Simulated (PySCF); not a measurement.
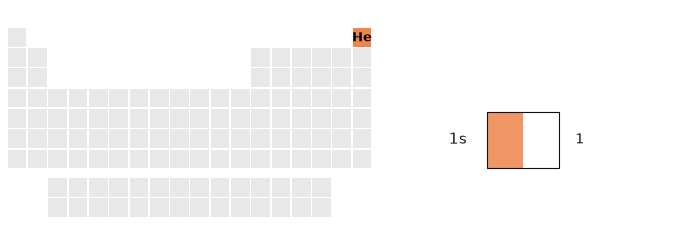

*Left, the place of helium in the periodic table; right, the outer shells of the nominal configuration: a box for each of the 2l + 1 orbitals, shaded by the share of the shell that is filled, with the electron count at the right.*

**Atomic calculation for He⁺**

System: He⁺, configuration 1s1, multiplicity 2.
Method: unrestricted BLYP, x2c-TZVPPall plus 1 even-tempered diffuse shell per l, spin-free X2C-1e, Gaussian nucleus (PySCF).

## Input file
```python
from pyscf import gto, scf, dft, mp, cc
import basis_set_exchange as bse
mol = gto.M(atom="He 0 0 0", charge=1, spin=1, symmetry="D2h",
            basis=gto.basis.parse(bse.get_basis("x2c-TZVPPall", elements=["He"], fmt="nwchem", augment_diffuse=1)),
            nucmod="G")
mf = dft.UKS(mol, xc="BLYP").sfx2c1e()
mf.irrep_nelec = {'Ag': (1, 0)}
mf.kernel()
```

The script is an equivalent of what the driver set up; the driver started from orbitals of its own, so the log can be shorter than this script's would be, and it computed the properties (radii, ⟨L²⟩, response) afterwards. It held the occupations shell by shell, which the script's counts by irreducible representation don't always enforce.

Hardware: 1 CPU thread, shared host.

## The program's output (extracts)
```
damping factor = 0
level_shift factor = 0
DIIS = <class 'pyscf.scf.diis.CDIIS'>
diis_start_cycle = 1
diis_space = 10
diis_damp = 0
SCF conv_tol = 1e-09
SCF conv_tol_grad = None
number electrons alpha = 1  beta = 0
XC functionals = BLYP
    A. D. Becke.,  Phys. Rev. A 38, 3098 (1988)
    C. Lee, W. Yang, and R. G. Parr.,  Phys. Rev. B 37, 785 (1988)
    B. Miehlich, A. Savin, H. Stoll, and H. Preuss.,  Chem. Phys. Lett. 157, 200 (1989)
cycle= 1 E= -1.99373008256126  delta_E= -0.000563  |g|= 0.00188  |ddm|= 0.037
cycle= 2 E= -1.99373068535272  delta_E= -6.03e-07  |g|= 6.07e-05  |ddm|= 0.000587
cycle= 3 E= -1.99373068724274  delta_E= -1.89e-09  |g|= 4.46e-06  |ddm|= 5.69e-05
cycle= 4 E= -1.993730687248  delta_E= -5.25e-12  |g|= 3.5e-10  |ddm|= 1.78e-06
converged SCF energy = -1.993730687248  <S^2> = 0.75  2S+1 = 2
```

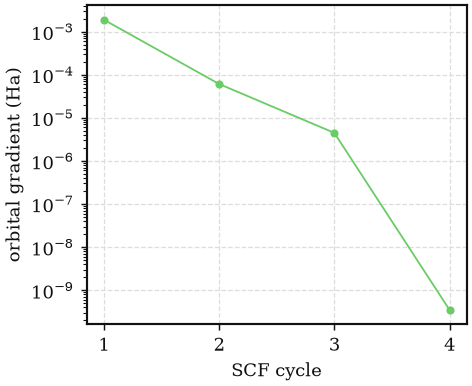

*Convergence: orbital gradient against the SCF cycle.*

The residual falls at every step. It goes from 0.0019 to 3.5×10⁻¹⁰ in 4 steps.

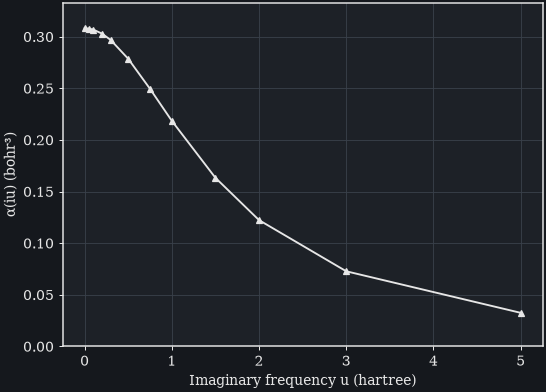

*Dipole polarisability at imaginary frequency of He⁺ (1s). Coupled response at the BLYP level; PySCF, x2c-TZVPPall plus 1 diffuse shell for each l, spin-free X2C-1e, unrestricted single determinants, no spin-orbit coupling.*

The static dipole polarisability is 0.308 bohr³; α(iu) falls to half of it near u = 1.6 hartree. The Casimir–Polder integral gives C₆ = 0.115 hartree bohr⁶ for two such species.

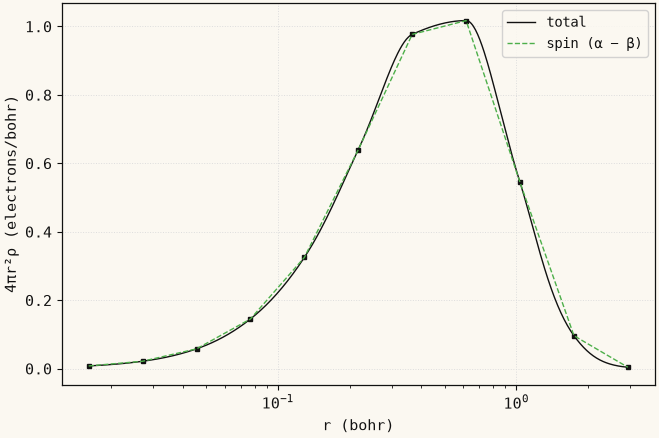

*Spherically averaged radial density 4πr²ρ of the mean field and its spin part; markers are the stored points, which are sparse, and the line is a monotone interpolation between them.*

The largest stored value is 1.02 electrons/bohr at r = 0.62 bohr. Root-mean-square radii of the shells: 1s 0.883 bohr.

## Results in brief

- outcome: converged
- total energy: −1.993731 hartree
- ⟨S²⟩: 0.750
- static polarisability: 0.308 bohr³
- C₆ of the like pair: 0.115 hartree bohr⁶
- SCF iterations: 4
